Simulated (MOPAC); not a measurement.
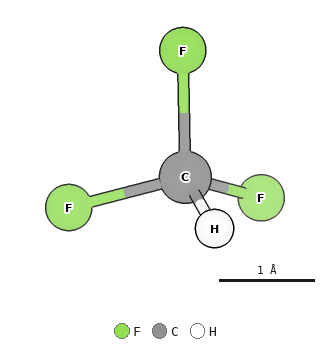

Fig. 1: The structure (ball-and-stick view, seen at a tilt).

## CHF$_{3}$: frequency calculation

The run: frequency calculation of CHF$_{3}$, SMILES FC(F)F. Method and program: PM6, closed shell (MOPAC 23.2.5).

The geometry was optimised with PM6.

The input (job.mop)
```
FORCE THERMO(200,600,200) PM6 AUX(PRECISION=9) THREADS=1
CHF3

F     -0.666692 +1    -0.356650 +1     1.056282 +1
C      0.034046 +1     0.121470 +1     0.017623 +1
F      1.017413 +1    -0.772320 +1    -0.162880 +1
F     -0.773441 +1    -0.050907 +1    -1.039116 +1
H      0.388091 +1     1.163118 +1     0.151578 +1
```

Launch command:
```bash
mopac job.mop
```

Output
```
MOPAC v23.2.5
PM6 CALCULATION RESULTS

 *  PM6        - The PM6 Hamiltonian to be used
 *  FORCE      - FORCE CALCULATION SPECIFIED
 *  THREADS=1  - MULTI-THREADING NOT USED
 *  AUX        - OUTPUT AUXILIARY INFORMATION
 *  THERMO     - THERMODYNAMIC QUANTITIES TO BE CALCULATED
FORCE THERMO(200,600,200) PM6 AUX(PRECISION=9) THREADS=1
 CHF3

   ATOM   CHEMICAL          X               Y               Z
  NUMBER   SYMBOL      (ANGSTROMS)     (ANGSTROMS)     (ANGSTROMS)

     1       F         -0.66669200  *  -0.35665000  *   1.05628200  *
     2       C          0.03404600  *   0.12147000  *   0.01762300  *
     3       F          1.01741300  *  -0.77232000  *  -0.16288000  *
     4       F         -0.77344100  *  -0.05090700  *  -1.03911600  *
     5       H          0.38809100  *   1.16311800  *   0.15157800  *

          CARTESIAN COORDINATES

    NO.       ATOM           X           Y           Z

     1         F         -0.6667     -0.3567      1.0563
     2         C          0.0340      0.1215      0.0176
     3         F          1.0174     -0.7723     -0.1629
     4         F         -0.7734     -0.0509     -1.0391
     5         H          0.3881      1.1631      0.1516

           Empirical Formula: C H F3  =     5 atoms

      MOLECULAR POINT GROUP   :   C3v

      RHF CALCULATION, NO. OF DOUBLY OCCUPIED LEVELS = 13

          HEAT OF FORMATION =    -162.673364 KCALS/MOLE

          CARTESIAN COORDINATE DERIVATIVES

   NUMBER  ATOM         X            Y            Z

     1       F      0.001242     0.005514    -0.003936
     2       C      0.000894    -0.007179    -0.002891
     3       F     -0.004660    -0.001575     0.003758
     4       F      0.004855     0.002846     0.000482
     5       H     -0.002331     0.000394     0.002587

 DIPOLE           X         Y         Z       TOTAL
 POINT-CHG.     0.919    -1.187    -1.678     2.251
 HYBRID        -0.116     0.150     0.212     0.284
 SUM            0.803    -1.037    -1.466     1.967

          GRADIENT NORM =   0.01381

          MOLECULAR WEIGHT =   70.01

          ROTATIONAL CONSTANTS IN CM(-1)

          A =    0.35049144   B =    0.35047264   C =    0.19738219

           PRINCIPAL MOMENTS OF INERTIA IN UNITS OF 10**(-40)*GRAM-CM**2

          A =       79.8671   B =       79.8714   C =      141.8201

          ORIENTATION OF MOLECULE IN FORCE CALCULATION

    NO.       ATOM         X         Y         Z

     1          F      -1.1655   -0.2266   -0.3204
     2          C       0.1756   -0.2266   -0.3204
     3          F       0.5105    1.0719   -0.3204
     4          F       0.5106   -0.6590    0.9041
     5          H       0.6282   -0.8109   -1.1463

    FIRST DERIVATIVES WILL BE USED IN THE CALCULATION OF SECOND DERIVATIVES

          ESTIMATED TIME TO COMPLETE CALCULATION =        0.23 SECONDS

    FOR POINT-GROUP C3v  THERE ARE   6 UNIQUE SYMMETRY FUNCTIONS.

 STEP:   1 TIME =     0.00 SECS, INTEGRAL =      0.00 TIME LEFT: 172799.99
 STEP:   2 TIME =     0.00 SECS, INTEGRAL =      0.00 TIME LEFT: 172799.99
 STEP:   3 TIME =     0.01 SECS, INTEGRAL =      0.01 TIME LEFT: 172799.98
 STEP:   4 TIME =     0.00 SECS, INTEGRAL =      0.01 TIME LEFT: 172799.98
 STEP:   5 TIME =     0.01 SECS, INTEGRAL =      0.02 TIME LEFT: 172799.98
 STEP:   6 TIME =     0.00 SECS, INTEGRAL =      0.02 TIME LEFT: 172799.98
 STEP:   7                       INTEGRAL =      0.02 TIME LEFT: 172799.98
 STEP:   8                       INTEGRAL =      0.02 TIME LEFT: 172799.98
 STEP:   9                       INTEGRAL =      0.02 TIME LEFT: 172799.98
 STEP:  10                       INTEGRAL =      0.02 TIME LEFT: 172799.98
 STEP:  11                       INTEGRAL =      0.02 TIME LEFT: 172799.98
 STEP:  12                       INTEGRAL =      0.02 TIME LEFT: 172799.98
 STEP:  13 TIME =     0.00 SECS, INTEGRAL =      0.02 TIME LEFT: 172799.98
 STEP:  14 TIME =     0.01 SECS, INTEGRAL =      0.02 TIME LEFT: 172799.97
 STEP:  15 TIME =     0.00 SECS, INTEGRAL =      0.02 TIME LEFT: 172799.97

(To convert to Hartree/Bohr^2, multiply by (10^(-21) x N x a0^2)/(4.184 x 627.51) =  0.0642)

           FORCE MATRIX IN MILLIDYNES/ANGSTROM

                  F  1       C  2       F  3       F  4       H  5
 ------------------------------------------------------------------
     F    1   8.090025
     C    2   5.929298  14.474597
     F    3   1.466871   5.931774   8.090025
     F    4   1.465844   5.931677   1.465844   8.090025
     H    5   0.636812   3.127038   0.637500   0.636990   3.985101

          HEAT OF FORMATION =    -162.673364 KCALS/MOLE

          ZERO POINT ENERGY      14.542 KCAL/MOL

           NORMAL COORDINATE ANALYSIS (Total motion = 1 Angstrom)

   Root No.       1         2         3         4         5         6         7         8

                 1 E       1 E       1 A1      2 E       2 E       2 A1      3 E       3 E

                 455.8     455.8     610.2    1115.6    1115.6    1193.3    1300.2    1300.2

           1   -0.1127   -0.0780   -0.1187   -0.0490   -0.0323    0.1516   -0.0991   -0.1120
           2   -0.1593    0.1251   -0.0683    0.0062    0.0131   -0.0030   -0.0063   -0.0003
           3    0.0082   -0.1608   -0.0966    0.0177    0.0053   -0.0043   -0.0017   -0.0068
           4   -0.1089   -0.0754   -0.1072    0.0088    0.0058   -0.1207    0.2255    0.2549
           5    0.0392   -0.1170    0.1383   -0.0030    0.0093    0.1557    0.2843   -0.1375
           6   -0.0874    0.0414    0.1956    0.0069   -0.0034    0.2202   -0.0775    0.2370
           7    0.1942   -0.0767    0.0958    0.0075   -0.0021   -0.0349   -0.0414    0.0042
           8   -0.0386   -0.1213    0.0979    0.0019   -0.0596   -0.1475   -0.1398    0.0305
           9    0.1295    0.0956   -0.0966    0.0064   -0.0172   -0.0043    0.0054   -0.0044
          10   -0.0032    0.2089    0.0958    0.0009    0.0076   -0.0349    0.0088   -0.0411
          11    0.1697    0.0803   -0.1236    0.0055    0.0035    0.0451   -0.0200    0.0501
          12   -0.0748    0.0354    0.0602   -0.0560    0.0276   -0.1405    0.0416   -0.1272
          13   -0.1783   -0.1234   -0.0959    0.6611    0.4356   -0.1019   -0.2046   -0.2314
          14    0.0642   -0.1914    0.1238   -0.2220    0.6989    0.1316   -0.2581    0.1248
          15   -0.1431    0.0678    0.1750    0.5194   -0.2557    0.1860    0.0704   -0.2151

   Root No.       9

                 3 A1

                2625.3

           1    0.0014
           2   -0.0008
           3   -0.0011
           4    0.0283
           5   -0.0365
           6   -0.0516
           7    0.0004
           8   -0.0016
           9   -0.0011
          10    0.0004
          11   -0.0005
          12   -0.0018
          13   -0.3778
          14    0.4876
          15    0.6893

           MASS-WEIGHTED COORDINATE ANALYSIS (NORMAL COORDINATES)

   Root No.       1         2         3         4         5         6         7         8

                 1 E       1 E       1 A1      2 E       2 E       2 A1      3 E       3 E

                 455.8     455.8     610.2    1115.6    1115.6    1193.3    1300.2    1300.2

           1   -0.2967   -0.2039   -0.3284   -0.2278   -0.1519    0.4245   -0.2784   -0.3125
           2   -0.4176    0.3299   -0.1889    0.0289    0.0615   -0.0085   -0.0177   -0.0007
           3    0.0203   -0.4224   -0.2670    0.0821    0.0249   -0.0120   -0.0048   -0.0190
           4   -0.2280   -0.1567   -0.2357    0.0326    0.0217   -0.2687    0.5038    0.5656
           5    0.0812   -0.2444    0.3042   -0.0110    0.0348    0.3468    0.6361   -0.3044
           6   -0.1824    0.0870    0.4301    0.0256   -0.0127    0.4903   -0.1738    0.5253
           7    0.5097   -0.2030    0.2649    0.0347   -0.0099   -0.0978   -0.1165    0.0115
           8   -0.1024   -0.3183    0.2708    0.0092   -0.2796   -0.4131   -0.3932    0.0846
           9    0.3411    0.2500   -0.2670    0.0301   -0.0804   -0.0120    0.0152   -0.0123
          10   -0.0068    0.5486    0.2650    0.0042    0.0358   -0.0979    0.0249   -0.1145
          11    0.4465    0.2095   -0.3420    0.0257    0.0167    0.1263   -0.0563    0.1397
          12   -0.1963    0.0937    0.1664   -0.2609    0.1290   -0.3935    0.1173   -0.3545
          13   -0.1081   -0.0743   -0.0611    0.7075    0.4716   -0.0658   -0.1325   -0.1487
          14    0.0385   -0.1159    0.0788   -0.2390    0.7547    0.0849   -0.1672    0.0800
          15   -0.0865    0.0413    0.1115    0.5568   -0.2753    0.1200    0.0457   -0.1381

   Root No.       9

                 3 A1

                2625.3

           1    0.0065
           2   -0.0034
           3   -0.0049
           4    0.1021
           5   -0.1317
           6   -0.1863
           7    0.0017
           8   -0.0071
           9   -0.0049
          10    0.0017
          11   -0.0022
          12   -0.0084
          13   -0.3954
          14    0.5103
          15    0.7215

          DESCRIPTION OF VIBRATIONS

 VIBRATION          2    1E          ATOM PAIR     ENERGY CONTRIBUTION    RADIAL
 FREQUENCY           455.78         F 1 -- F 3         +16.6% ( 87.5%)     18.0%
 TRANSITION DIPOLE   0.7845         F 3 -- F 4         +16.5% ( 87.5%)     31.3%
 TRAVEL (Ang.)       0.1666         F 1 -- F 4         +16.5% ( 87.3%)     99.4%
 REDUCED MASS        5.3303         C 2 -- F 4         +15.5% ( 84.7%)      0.2%
 EFFECTIVE MASS     19.0882         F 1 -- C 2         +14.4% ( 81.6%)      0.4%
 FORCE CONSTANT      0.6524         C 2 -- H 5         +11.6% ( 73.2%)      0.0%

 VIBRATION          3    1A1         ATOM PAIR     ENERGY CONTRIBUTION    RADIAL
 FREQUENCY           610.22         C 2 -- F 4         +18.5% (102.3%)      1.2%
 TRANSITION DIPOLE   1.3862         F 1 -- C 2         +18.5% (102.3%)      1.2%
 TRAVEL (Ang.)       0.1670         C 2 -- F 3         +18.5% (102.3%)      1.2%
 REDUCED MASS        3.9639         C 2 -- H 5         +13.2% ( 86.6%)    100.0%
 EFFECTIVE MASS     18.9242         F 1 -- F 3         +10.4% ( 76.9%)    100.0%
 FORCE CONSTANT      0.8697         F 3 -- F 4         +10.4% ( 76.9%)    100.0%
                            F 1 -- F 4         +10.4% ( 76.9%)    100.0%

 VIBRATION          5    2E          ATOM PAIR     ENERGY CONTRIBUTION    RADIAL
 FREQUENCY          1115.61         C 2 -- H 5         +79.4% ( 89.3%)      0.0%
 TRANSITION DIPOLE   0.0951         C 2 -- F 3          +5.4% ( 23.3%)     93.4%
 TRAVEL (Ang.)       0.2569         F 1 -- F 3          +5.1% ( 22.5%)      6.3%
 REDUCED MASS        0.9160         F 3 -- F 4          +4.7% ( 21.7%)     10.9%
 EFFECTIVE MASS      2.7005
 FORCE CONSTANT      0.6717

 VIBRATION          6    2A1         ATOM PAIR     ENERGY CONTRIBUTION    RADIAL
 FREQUENCY          1193.25         C 2 -- F 4         +22.2% ( 75.6%)     55.9%
 TRANSITION DIPOLE   1.4433         F 1 -- C 2         +22.2% ( 75.6%)     55.9%
 TRAVEL (Ang.)       0.1173         C 2 -- F 3         +22.2% ( 75.6%)     55.9%
 REDUCED MASS        4.1061         C 2 -- H 5          +9.9% ( 50.3%)    100.0%
 EFFECTIVE MASS     15.8252
 FORCE CONSTANT      3.4446

 VIBRATION          8    3E          ATOM PAIR     ENERGY CONTRIBUTION    RADIAL
 FREQUENCY          1300.24         C 2 -- F 4         +28.4% ( 87.4%)     86.9%
 TRANSITION DIPOLE   2.9130         F 1 -- C 2         +24.4% ( 81.1%)     66.5%
 TRAVEL (Ang.)       0.0903         C 2 -- H 5         +21.1% ( 75.4%)      0.0%
 REDUCED MASS        6.3571         C 2 -- F 3         +18.4% ( 70.5%)      7.6%
 EFFECTIVE MASS     13.1586
 FORCE CONSTANT      6.3322

 VIBRATION          9    3A1         ATOM PAIR     ENERGY CONTRIBUTION    RADIAL
 FREQUENCY          2625.33         C 2 -- H 5         +97.0% (100.0%)    100.0%
 TRANSITION DIPOLE   0.6220         C 2 -- F 3          +1.0% ( 10.2%)     15.6%
 TRAVEL (Ang.)       0.1660         C 2 -- F 4          +1.0% ( 10.2%)     15.6%
 REDUCED MASS        0.9323         F 1 -- C 2          +1.0% ( 10.2%)     15.6%
 EFFECTIVE MASS      1.3782
 FORCE CONSTANT      3.7861

      SYMMETRY NUMBER FOR POINT-GROUP C3v =  3

          SYSTEM IS A GROUND STATE

 CHF3

          MOLECULE IS NOT LINEAR

          THERE ARE  9 GENUINE VIBRATIONS IN THIS SYSTEM
          THIS THERMODYNAMICS CALCULATION IS LIMITED TO
          MOLECULES WHICH HAVE NO INTERNAL ROTATIONS

                    CALCULATED THERMODYNAMIC PROPERTIES
                                          *
   TEMP. (K)   PARTITION FUNCTION   H.O.F.    ENTHALPY  HEAT CAPACITY ENTROPY
                                   KCAL/MOL   CAL/MOLE    CAL/K/MOL  CAL/K/MOL

 298.00  VIB.     0.1356D+01                   475.4387     4.7427     2.2011
         ROT.     0.1131D+05                   888.2803     2.9808    21.5283
         INT.     0.1534D+05                  1363.7190     7.7235    23.7294
         TRA.     0.5664D+27                  1480.4672     4.9680    38.6532
         TOT.                     -162.673    2844.1862    12.6915    62.3826

 200.00  VIB.     0.1094D+01                   127.3063     2.3664     0.8160
         ROT.     0.6219D+04                   596.1613     2.9808    20.3396
         INT.     0.6806D+04                   723.4675     5.3472    21.1556
         TRA.     0.3114D+27                   993.6021     4.9680    36.6720
         TOT.                     -163.800    1717.0697    10.3152    57.8276

 400.00  VIB.     0.1856D+01                  1081.5851     7.0958     3.9334
         ROT.     0.1759D+05                  1192.3226     2.9808    22.4058
         INT.     0.3265D+05                  2273.9077    10.0766    26.3392
         TRA.     0.8808D+27                  1987.2043     4.9680    40.1156
         TOT.                     -161.256    4261.1119    15.0447    66.4548

 600.00  VIB.     0.3951D+01                  2876.8478    10.5935     7.5250
         ROT.     0.3231D+05                  1788.4838     2.9808    23.6144
         INT.     0.1277D+06                  4665.3316    13.5743    31.1394
         TRA.     0.1618D+28                  2980.8064     4.9680    42.1300
         TOT.                     -157.871    7646.1380    18.5423    73.2694

   *: NOTE: HEATS OF FORMATION ARE RELATIVE TO THE
            ELEMENTS IN THEIR STANDARD STATE AT 298K
              (=  Standard Enthalpy of Formation).

            Hvib:  Zero-point energy is not included.
                   frequencies of less than zero cm-1 are not included.
            Hrot = (3/2)RT
            Htra = (3/2)RT + pV = (5/2)RT

            Heat capacity is Cp, not Cv

           FORCE CONSTANT IN CARTESIAN COORDINATES (Millidynes/A)

    ATOM   CHEMICAL       X               Y               Z
   NUMBER   SYMBOL  FORCE CONSTANT  FORCE CONSTANT  FORCE CONSTANT

      1       F        7.984338        0.879911        0.830286
      2       C        8.373125        8.361539        8.332592
      3       F        1.424300        7.439944        0.830292
      4       F        1.424508        1.753969        6.516059
      5       H        1.220554        1.572801        2.452900

 *                    *
 * JOB ENDED NORMALLY *
 *                    *

 TOTAL JOB TIME:             0.05 SECONDS

 == MOPAC DONE ==
```

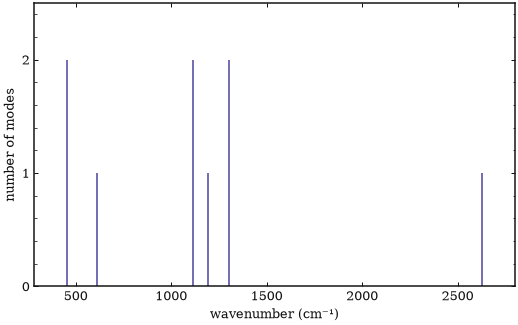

Fig. 2: Harmonic vibrational wavenumbers from the force constants; neighbouring modes closer than 10 cm⁻¹ are counted in one stick. 9 modes from 456 to 2625 cm⁻¹, none imaginary.

Key numbers

| quantity | value |
| --- | --- |
| outcome | converged |
| heat of formation | −162.67 kcal/mol |
| basis functions | 17 |
| zero-point energy | 0.023174 hartree |
| wavenumbers, lowest and highest | 456 and 2625 cm⁻¹ |
| hardware | 1 thread of Arm Neoverse N1, 98 GiB of memory available, shared host |
| peak memory | 0.072 GiB |

Remarks

MOPAC's energies along a path are heats of formation.
